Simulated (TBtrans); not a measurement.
# What passes: Ta chain with one S atom in line

The transmission of a Ta chain with one S atom in line, at zero bias (PBE in SIESTA and TBtrans, DZP basis). The grey steps count the channels that the perfect lead has open at each energy, the most that could pass. Spin–orbit coupling is left out. Both spins are treated alike.

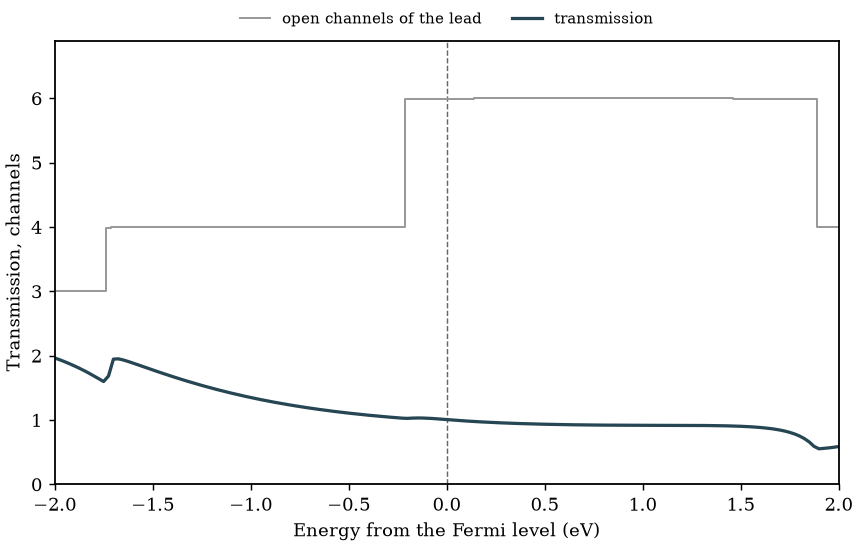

At the Fermi level the lead offers six channels for each spin, of which 1.01 get through. That makes a conductance of 1.01 G₀ (G₀ = 2e²/h). The leads are straight, evenly spaced chains, which a free chain of such atoms needn't be.

Unless a measurement is named, the values are calculated.

Cost of the run (TBtrans, transmission, PBE, Ta12S, 13 atoms, k-mesh 1×1×2, basis DZP, transverse mesh 1×1): 4.9 s of wall time on 2 MPI ranks of Arm Neoverse V2, shared host. The earlier runs whose files it reads are not counted.
